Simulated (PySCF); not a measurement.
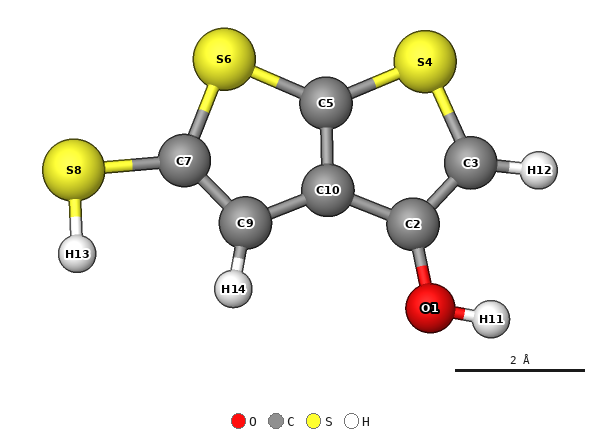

The structure (ball-and-stick view, seen at a tilt; atoms are numbered from 1 in the order of the input).

**NMR shielding calculation, with input and output: C6H4OS3**

- system: C6H4OS3
- method: GIAO PBE0/pcSseg-1 NMR shielding, non-relativistic, gas phase (PySCF 2.14.0)

The geometry comes from this level: GFN2-xTB. Figures and captions count atoms from 1; the log counts them from 0 in places.

The input:
```
{"job": {"xc": "PBE0", "basis": "pcSseg-1", "kind": "nmr", "pop": false}, "charge": 0, "multiplicity": 1}
O     -1.480500     2.014875     0.116025
C     -1.376885     0.684988     0.354051
C     -2.372807    -0.138735     0.775429
S     -1.872025    -1.792052     0.975397
C     -0.282837    -1.359902     0.478085
S      1.181463    -2.249169     0.277421
C      1.984588    -0.774164    -0.223102
S      3.686068    -0.858295    -0.645553
C      1.172538     0.314662    -0.230801
C     -0.145590    -0.014712     0.175030
H     -2.381586     2.309652     0.290046
H     -3.392286     0.118659     0.987464
H      3.795836     0.438875    -0.928078
H      1.483346     1.304845    -0.507998
```

The first line tells a small driver script what to run in PySCF; the rest is the geometry in Å.

Hardware: 1 CPU thread, shared host.

Command:
```bash
OMP_NUM_THREADS=1 python <driver script> task.json out
```

What the program printed:
```
coarse grid: 14960 points
cycle   1  E = -1499.8120726085  dE =  2.256e+00  |g| = 6.017e-01  |ddm| = 4.510e+00
cycle   2  E = -1499.7355781910  dE =  7.649e-02  |g| = 8.533e-01  |ddm| = 1.635e+00
cycle   3  E = -1499.8801222618  dE = -1.445e-01  |g| = 1.430e-01  |ddm| = 1.137e+00
cycle   4  E = -1499.8848798756  dE = -4.758e-03  |g| = 6.440e-02  |ddm| = 2.489e-01
cycle   5  E = -1499.8858684224  dE = -9.885e-04  |g| = 1.314e-02  |ddm| = 7.054e-02
cycle   6  E = -1499.8859051015  dE = -3.668e-05  |g| = 4.732e-03  |ddm| = 2.011e-02
cycle   7  E = -1499.8859102319  dE = -5.130e-06  |g| = 1.839e-03  |ddm| = 8.251e-03
final grid: 135184 points
cycle   8  E = -1499.9627774365  dE = -1.288e-05  |g| = 1.421e-02  |ddm| = 4.468e-02
cycle   9  E = -1499.9626897029  dE =  8.773e-05  |g| = 2.336e-02  |ddm| = 4.311e-02
cycle  10  E = -1499.9628233319  dE = -1.336e-04  |g| = 2.076e-03  |ddm| = 3.063e-02
cycle  11  E = -1499.9628243623  dE = -1.030e-06  |g| = 6.374e-04  |ddm| = 2.870e-03
cycle  12  E = -1499.9628244572  dE = -9.486e-08  |g| = 9.847e-05  |ddm| = 7.253e-04
cycle  13  E = -1499.9628244589  dE = -1.764e-09  |g| = 4.654e-05  |ddm| = 1.583e-04
cycle  14  E = -1499.9628244594  dE = -5.066e-10  |g| = 1.160e-05  |ddm| = 5.865e-05
```

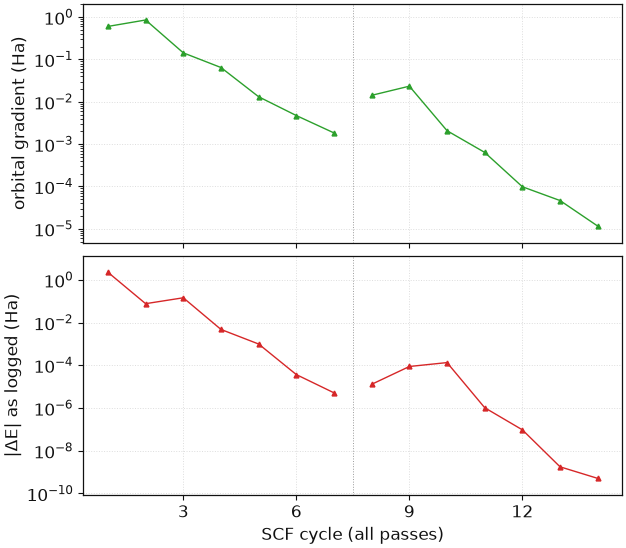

Convergence of the self-consistent field: orbital gradient and size of the energy change against the SCF cycle. The dotted line marks the change from a coarse to the final integration grid. The first 7 cycles use a coarse grid, the final grid takes over at cycle 8, and the field converges after 14 cycles in all.

```
converged SCF energy = -1499.9628244594

GIAO shielding tensors (ppm)
atom      isotropic    diamagn.    paramagn.     s11        s22        s33       span
  0 O      229.686     386.458    -156.771    154.998    266.186    267.875    112.877
  1 C       34.864     245.441    -210.577    -39.168     43.531    100.228    139.396
  2 C       81.441     264.840    -183.399     21.920     96.170    126.233    104.313
  3 S      362.789    1055.306    -692.517    177.632    453.703    457.032    279.400
  4 C       40.424     267.290    -226.866    -18.430     31.807    107.895    126.325
  5 S      297.524    1055.315    -757.791    114.483    384.237    393.852    279.369
  6 C       40.817     268.091    -227.274    -30.497     48.186    104.761    135.257
  7 S      517.996    1052.623    -534.627    270.489    476.001    807.498    537.010
  8 C       67.517     248.256    -180.739     -9.090     72.179    139.463    148.553
  9 C       46.658     253.258    -206.600     -1.693     27.353    114.313    116.006
 10 H       27.035      29.494      -2.459     18.345     25.512     37.249     18.904
 11 H       25.871      31.256      -5.385     21.625     26.494     29.494      7.869
 12 H       27.379      27.940      -0.562     19.929     26.621     35.586     15.657
 13 H       24.742      32.998      -8.256     20.117     25.500     28.608      8.491
```

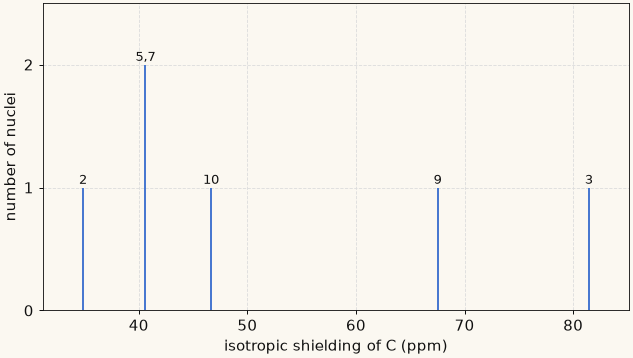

Isotropic shieldings of the carbon nuclei in this fixed geometry, labelled by atom number; shielding grows to the right, so chemical shift grows to the left. The least shielded is C2 (34.9 ppm), the most shielded C3 (81.4 ppm).

Results in brief:

- outcome: converged
- total energy: −1499.962824 hartree
- HOMO: −6.00 eV
- LUMO: −0.63 eV
- dipole moment: 2.50 D
- isotropic shielding, O: 229.7 ppm
- isotropic shielding, C: 34.9 to 81.4 ppm
- isotropic shielding, S: 297.5 to 518.0 ppm
- isotropic shielding, H: 24.7 to 27.4 ppm
- wall time: 30 s
- peak memory: 1.1 GiB

Hardware used: one thread of AMD EPYC 7B13. The machine was shared with other jobs.
